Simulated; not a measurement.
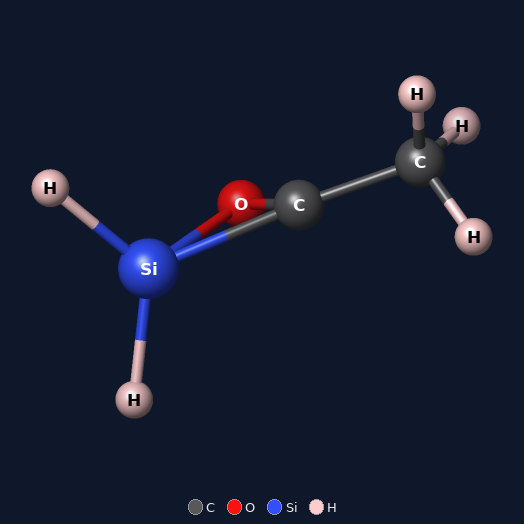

The species has charge +1 and is a spin singlet. Computed geometry: PBE0-D4/def2-TZVP optimisation. No frequency run is at hand to confirm it as a minimum. Properties computed with RKS B3LYP-D4/def2-TZVPP.

### Estimate the dispersion correction.

−20.4 kJ/mol.

The B3LYP-D4/def2-TZVPP run behind this (9 atoms in its input) took 2.6 s (wall time) on 2 threads of Arm Neoverse V1. The host was shared, so the time is rough. The program was a development build.
